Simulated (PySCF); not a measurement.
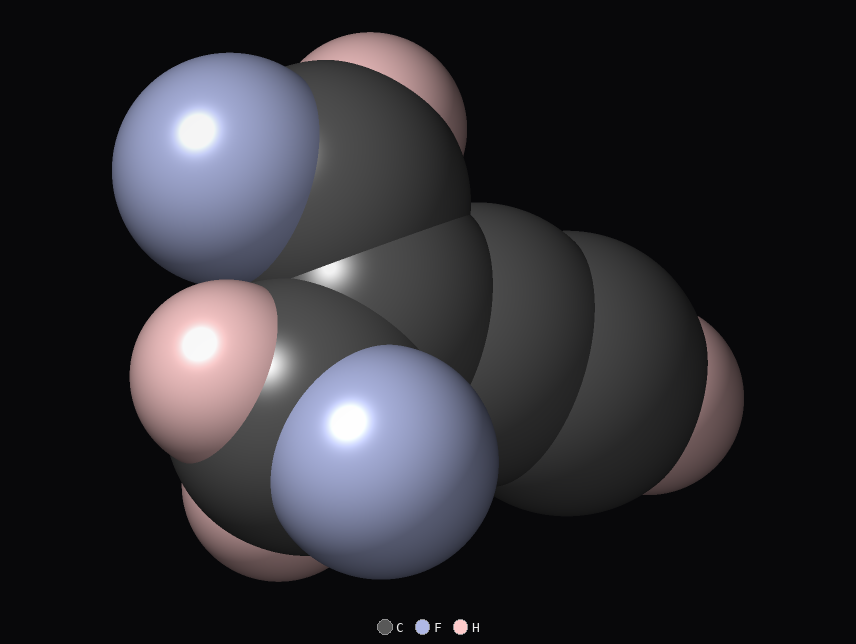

The computed structure is the end point of a PBE0-D3(BJ)/def2-SVP optimisation. No frequency run is at hand to confirm it as a minimum.

Give the structural formula.

SMILES: C#C/C(=C/F)CF

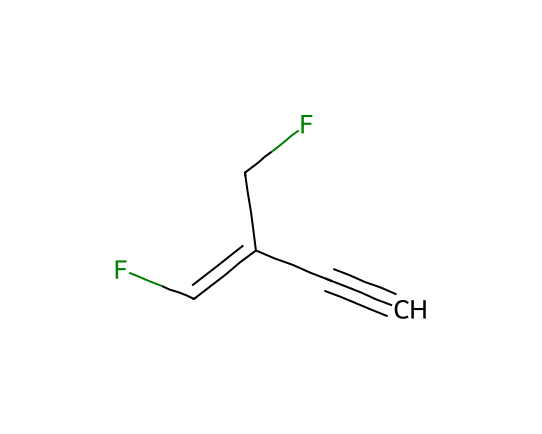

Timing: the PBE0-D3(BJ)/def2-SVP geometry optimisation behind this (11 atoms in its input) took 47 s of wall time on one thread of Arm Neoverse V1, with a peak memory of 0.5 GiB. The host was shared with other jobs, which can slow a run.
